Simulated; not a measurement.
**Geometry relaxation of Si$_{3}$NH$_{9}$**

Si$_{3}$NH$_{9}$, computed with MP2/6-31G*, RHF.

The geometry comes from this level: PBE0-D4/def2-TZVP.

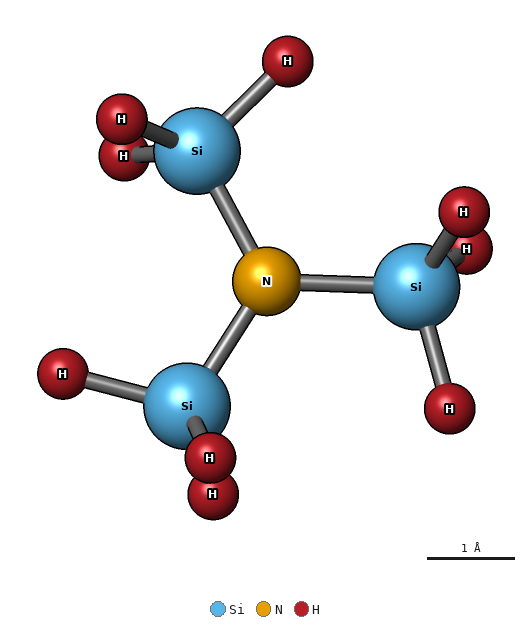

*The structure as given in the input (ball-and-stick view, seen at a tilt).*

Input:
```yaml
crystal:
  periodic: [false, false, false]
  atoms:
    - {symbol: Si, position_ang: [-0.519450, 1.440730, -0.815850]}
    - {symbol: N, position_ang: [-0.000690, -0.000090, 0.000350]}
    - {symbol: Si, position_ang: [0.784860, 0.112060, 1.543580]}
    - {symbol: Si, position_ang: [-0.265590, -1.552910, -0.727470]}
    - {symbol: H, position_ang: [-1.148110, 1.019270, -2.096710]}
    - {symbol: H, position_ang: [-1.512750, 2.195720, -0.007190]}
    - {symbol: H, position_ang: [0.625850, 2.343510, -1.105390]}
    - {symbol: H, position_ang: [0.020170, -0.607680, 2.596110]}
    - {symbol: H, position_ang: [2.158120, -0.455830, 1.496860]}
    - {symbol: H, position_ang: [0.862760, 1.555850, 1.894200]}
    - {symbol: H, position_ang: [-1.713780, -1.813530, -0.940290]}
    - {symbol: H, position_ang: [0.285610, -2.575110, 0.202450]}
    - {symbol: H, position_ang: [0.422990, -1.661990, -2.040670]}
basis:
  gaussian: {orbitals: "6-31G*"}
magnetization: {spin_polarized: false}
correlation: {method: mp2}
relax: {f_tol: 0.002}
output: {orbitals: {seedname: orbitals}}
```

Run on 1 thread of Arm Neoverse V2, 24 GiB of memory available, shared host.

Command:
```bash
dft run job.yaml --threads 1 --pin off --max-ram 3480MiB --events-out events.jsonl --progress --plain --runs-dir runs
```

The program's output:
```
The last accepted step is kept in runs//last_step.txt (removed where the run ends without a failure and the disk answers)
Functional definition: HF
  name "HF"
  exchange = exact_x
  correlation = 0
these checks for a lower state are left out or cut short: cluster_reference
993 factors; integrals over basis functions are off by at most 7.1e-4 eV
mean field evaluation 1: about -25207.8241 eV, gradient 3.4e1 eV
mean field evaluation 2: about -25207.9210 eV, gradient 3.4e1 eV
mean field evaluation 4: about -25211.0003 eV, gradient 3.7e0 eV
mean field evaluation 8: about -25211.0539 eV, gradient 5.5e-2 eV
mean field -25211.05394813 eV, -926.4891439276 hartree, gradient 5.5e-6 eV, S^2 0.000000; 0 other end points of the search recorded, 0 dependent functions left out
16 core orbitals not correlated: weight in the atoms' cores, before any rotation towards them, 1.000 or more for the frozen orbitals, at most 0.000 for the correlated occupied ones
reference -25211.05394813 eV, -926.4891439276 hartree; 13, 13 occupied and 61, 61 virtual orbitals, 993 factors
second order -10.89601814 eV of doubles, -0.00000000 eV of singles
the calculation of the forces begins
relax step   1: F+E_penalty+E_count = -25221.94996627 eV  Δ(F+E_penalty+E_count) = +0.000e0 eV  max|allowed force component| = 4.594e-1 eV/Å  Δτ_max = 0.0000 Å  (41 SCF iters, accepted)
these checks for a lower state are left out or cut short: starts, cluster_reference, orbital_swaps, neighbouring_geometries, increment
993 factors; integrals over basis functions are off by at most 7.1e-4 eV
mean field evaluation 16: about -25211.0585 eV, gradient 8.0e-1 eV
mean field -25211.06027613 eV, -926.4893764775 hartree, gradient 2.7e-6 eV, S^2 0.000000; 0 other end points of the search recorded, 0 dependent functions left out
16 core orbitals not correlated: weight in the atoms' cores, before any rotation towards them, 1.000 or more for the frozen orbitals, at most 0.000 for the correlated occupied ones
reference -25211.06027613 eV, -926.4893764775 hartree; 13, 13 occupied and 61, 61 virtual orbitals, 993 factors
second order -10.90353439 eV of doubles, -0.00000000 eV of singles
the calculation of the forces begins
relax step   2: F+E_penalty+E_count = -25221.96381052 eV  Δ(F+E_penalty+E_count) = -1.384e-2 eV  max|allowed force component| = 2.741e-1 eV/Å  Δτ_max = 0.0211 Å  (34 SCF iters, accepted)
these checks for a lower state are left out or cut short: starts, cluster_reference, orbital_swaps, neighbouring_geometries, increment
993 factors; integrals over basis functions are off by at most 7.1e-4 eV
mean field evaluation 32: about -25211.0557 eV, gradient 7.3e-7 eV
mean field -25211.05569018 eV, -926.4892079468 hartree, gradient 7.3e-7 eV, S^2 0.000000; 0 other end points of the search recorded, 0 dependent functions left out
16 core orbitals not correlated: weight in the atoms' cores, before any rotation towards them, 1.000 or more for the frozen orbitals, at most 0.000 for the correlated occupied ones
reference -25211.05569018 eV, -926.4892079468 hartree; 13, 13 occupied and 61, 61 virtual orbitals, 993 factors
second order -10.91212206 eV of doubles, -0.00000000 eV of singles
the calculation of the forces begins
relax step   3: F+E_penalty+E_count = -25221.96781224 eV  Δ(F+E_penalty+E_count) = -4.002e-3 eV  max|allowed force component| = 1.227e-2 eV/Å  Δτ_max = 0.0092 Å  (35 SCF iters, accepted)
these checks for a lower state are left out or cut short: starts, cluster_reference, orbital_swaps, neighbouring_geometries, increment
993 factors; integrals over basis functions are off by at most 7.1e-4 eV
mean field -25211.05534882 eV, -926.4891954021 hartree, gradient 1.8e-6 eV, S^2 0.000000; 0 other end points of the search recorded, 0 dependent functions left out
16 core orbitals not correlated: weight in the atoms' cores, before any rotation towards them, 1.000 or more for the frozen orbitals, at most 0.000 for the correlated occupied ones
reference -25211.05534882 eV, -926.4891954021 hartree; 13, 13 occupied and 61, 61 virtual orbitals, 993 factors
second order -10.91247190 eV of doubles, -0.00000000 eV of singles
the calculation of the forces begins
relax step   4: F+E_penalty+E_count = -25221.96782072 eV  Δ(F+E_penalty+E_count) = -8.480e-6 eV  max|allowed force component| = 1.091e-3 eV/Å  Δτ_max = 0.0004 Å  (30 SCF iters, accepted)
```

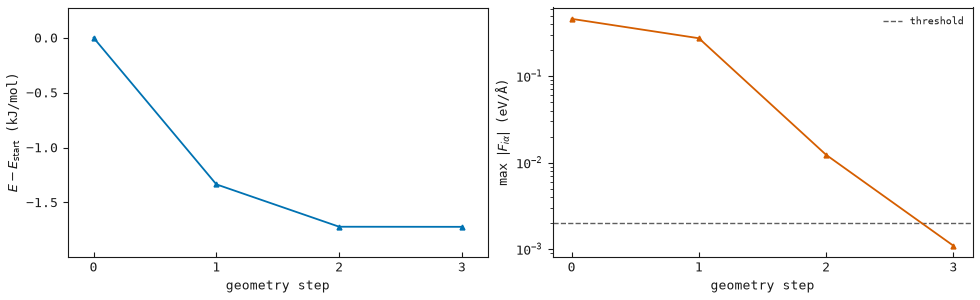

*Progress of the relaxation, step by step (the first geometry is step 0 here and step 1 in the log).*

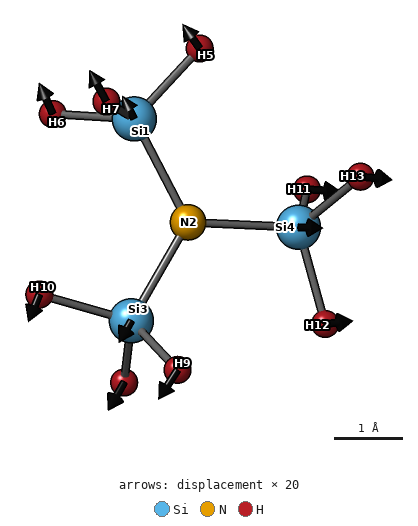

*The starting structure with the displacements as black arrows, magnified 20 times (ball-and-stick view, seen at a tilt). The two geometries are laid on each other by the best rigid fit.*

The largest moves after the best rigid fit, 0.027 Å, are those of H7, H9 and H13. By element the largest moves are H 0.027 Å, Si 0.020 Å. N stays in place. Among the contacts that change: N2–Si3 1.735 → 1.755 Å. After 3 geometry steps the energy has fallen by 1.72 kJ/mol. Largest force component: 0.46 eV/Å at the start, 0.0011 eV/Å at the end. (Atoms are counted from 1 in the order of the input.)

```
these checks for a lower state are left out or cut short: cluster_reference
993 factors; integrals over basis functions are off by at most 7.1e-4 eV
mean field -25211.05534882 eV, -926.4891954021 hartree, gradient 1.8e-6 eV, S^2 0.000000; 1 other end points of the search recorded, 0 dependent functions left out
16 core orbitals not correlated: weight in the atoms' cores, before any rotation towards them, 1.000 or more for the frozen orbitals, at most 0.000 for the correlated occupied ones
reference -25211.05534882 eV, -926.4891954021 hartree; 13, 13 occupied and 61, 61 virtual orbitals, 993 factors
second order -10.91247190 eV of doubles, -0.00000000 eV of singles
the calculation of the forces begins
Total energy: -25221.96782072 eV, -926.8902213475 hartree
Atom 0 at    -0.525367     1.457163    -0.825107 Å, force     0.000443     0.000678     0.000707 eV/Å
Atom 1 at    -0.000257    -0.000022     0.000112 Å, force     0.000033     0.000037     0.000045 eV/Å
Atom 2 at     0.793883     0.113303     1.561080 Å, force     0.000239    -0.001091     0.000084 eV/Å
Atom 3 at    -0.268641    -1.570474    -0.735931 Å, force    -0.000364     0.000348    -0.000895 eV/Å
Atom 4 at    -1.153861     1.039709    -2.104841 Å, force    -0.000148    -0.000145    -0.000195 eV/Å
Atom 5 at    -1.518067     2.217059    -0.021303 Å, force    -0.000052    -0.000269    -0.000180 eV/Å
Atom 6 at     0.614662     2.364999    -1.116998 Å, force    -0.000254    -0.000140    -0.000189 eV/Å
Atom 7 at     0.034698    -0.605099     2.617743 Å, force    -0.000051     0.000319    -0.000128 eV/Å
Atom 8 at     2.167168    -0.453790     1.522011 Å, force    -0.000143     0.000276     0.000029 eV/Å
Atom 9 at     0.873254     1.554097     1.914358 Å, force    -0.000001     0.000286     0.000005 eV/Å
Atom 10 at    -1.714811    -1.836806    -0.952011 Å, force     0.000216     0.000018     0.000189 eV/Å
Atom 11 at     0.280559    -2.593763     0.190487 Å, force     0.000043    -0.000164     0.000234 eV/Å
Atom 12 at     0.416769    -1.686377    -2.049621 Å, force     0.000039    -0.000153     0.000293 eV/Å
Dipole moment:    -0.000005     0.000003    -0.000007 e Å
Checks for a lower state left out: cluster_reference
```

Trajectory as extended XYZ (Å, eV, eV/Å), 4 frames, from step=1 to step=4:
```
13
Properties=species:S:1:pos:R:3:forces:R:3 step=1 energy=-25221.94997
Si   -0.5194    1.4407   -0.8158   -0.1600   0.3996  -0.2559
N    -0.0007   -0.0001    0.0003    0.0004   0.0002   0.0005
Si    0.7849    0.1121    1.5436    0.2235   0.0613   0.4441
Si   -0.2656   -1.5529   -0.7275   -0.0653  -0.4594  -0.1899
H    -1.1481    1.0193   -2.0967    0.0105   0.0385   0.0256
H    -1.5128    2.1957   -0.0072    0.0063   0.0216  -0.0281
H     0.6259    2.3435   -1.1054   -0.0285   0.0195  -0.0104
H     0.0202   -0.6077    2.5961    0.0305   0.0101   0.0169
H     2.1581   -0.4558    1.4969   -0.0044   0.0071   0.0354
H     0.8628    1.5558    1.8942    0.0113  -0.0436   0.0163
H    -1.7138   -1.8135   -0.9403    0.0149  -0.0285  -0.0148
H     0.2856   -2.5751    0.2024   -0.0219   0.0048  -0.0420
H     0.4230   -1.6620   -2.0407   -0.0175  -0.0312   0.0024
13
Properties=species:S:1:pos:R:3:forces:R:3 step=2 energy=-25221.96381
Si   -0.5226    1.4491   -0.8208   -0.0921   0.2488  -0.1465
N    -0.0005    0.0000    0.0002   -0.0002   0.0006   0.0003
Si    0.7895    0.1129    1.5526    0.1369   0.0246   0.2695
Si   -0.2672   -1.5620   -0.7317   -0.0433  -0.2741  -0.1229
H    -1.1523    1.0368   -2.1024    0.0068  -0.0107   0.0121
H    -1.5156    2.2120   -0.0198    0.0013  -0.0100   0.0077
H     0.6153    2.3595   -1.1142    0.0063  -0.0093   0.0050
H     0.0332   -0.6047    2.6121   -0.0083  -0.0017  -0.0096
H     2.1634   -0.4534    1.5172   -0.0028  -0.0013  -0.0121
H     0.8714    1.5530    1.9108   -0.0071  -0.0068  -0.0147
H    -1.7126   -1.8321   -0.9494   -0.0010   0.0113   0.0055
H     0.2809   -2.5897    0.1915    0.0000   0.0172   0.0028
H     0.4170   -1.6814   -2.0460    0.0035   0.0114   0.0031
13
Properties=species:S:1:pos:R:3:forces:R:3 step=3 energy=-25221.96781
Si   -0.5252    1.4569   -0.8249   -0.0030   0.0123  -0.0045
N    -0.0003    0.0000    0.0001    0.0000   0.0001  -0.0001
Si    0.7937    0.1132    1.5608    0.0064  -0.0016   0.0119
Si   -0.2686   -1.5701   -0.7358   -0.0031  -0.0108  -0.0076
H    -1.1538    1.0400   -2.1047   -0.0005  -0.0021  -0.0013
H    -1.5182    2.2169   -0.0214    0.0018  -0.0009   0.0001
H     0.6148    2.3647   -1.1171   -0.0011  -0.0010   0.0014
H     0.0345   -0.6049    2.6177    0.0008  -0.0001  -0.0019
H     2.1672   -0.4536    1.5217   -0.0020  -0.0003  -0.0003
H     0.8733    1.5538    1.9144   -0.0006   0.0024  -0.0009
H    -1.7148   -1.8368   -0.9517    0.0015   0.0014  -0.0002
H     0.2805   -2.5937    0.1902    0.0011  -0.0001   0.0022
H     0.4170   -1.6863   -2.0495   -0.0011   0.0010   0.0012
13
Properties=species:S:1:pos:R:3:forces:R:3 step=4 energy=-25221.96782
Si   -0.5254    1.4572   -0.8251    0.0004   0.0007   0.0007
N    -0.0003    0.0000    0.0001    0.0000   0.0000   0.0000
Si    0.7939    0.1133    1.5611    0.0002  -0.0011   0.0001
Si   -0.2686   -1.5705   -0.7359   -0.0004   0.0003  -0.0009
H    -1.1539    1.0397   -2.1048   -0.0001  -0.0001  -0.0002
H    -1.5181    2.2171   -0.0213   -0.0001  -0.0003  -0.0002
H     0.6147    2.3650   -1.1170   -0.0003  -0.0001  -0.0002
H     0.0347   -0.6051    2.6177   -0.0001   0.0003  -0.0001
H     2.1672   -0.4538    1.5220   -0.0001   0.0003   0.0000
H     0.8733    1.5541    1.9144    0.0000   0.0003   0.0000
H    -1.7148   -1.8368   -0.9520    0.0002   0.0000   0.0002
H     0.2806   -2.5938    0.1905    0.0000  -0.0002   0.0002
H     0.4168   -1.6864   -2.0496    0.0000  -0.0002   0.0003
```

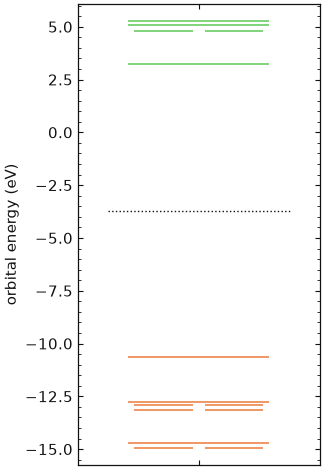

*Orbital energies near the frontier (SCF reference); the dotted line parts filled from empty levels, and levels within 0.02 eV of each other stand side by side.*

Highest filled −10.65 eV, lowest empty 3.24 eV, 13.89 eV apart.

Key numbers:

| quantity | value |
| --- | --- |
| outcome | converged |
| total energy | −926.890221 hartree |
| SCF energy | −926.489195 hartree |
| MP2 energy | −926.890221 hartree |
| correlation energy | −0.401026 hartree |
| basis functions | 90 |
| largest force | 0.001 eV/Å |
| SCF solution under orbital rotations | stable |
| HOMO of the SCF reference | −10.65 eV |
| LUMO of the SCF reference | 3.24 eV |
| wall time | 19 s |
| peak memory | 0.2 GiB |
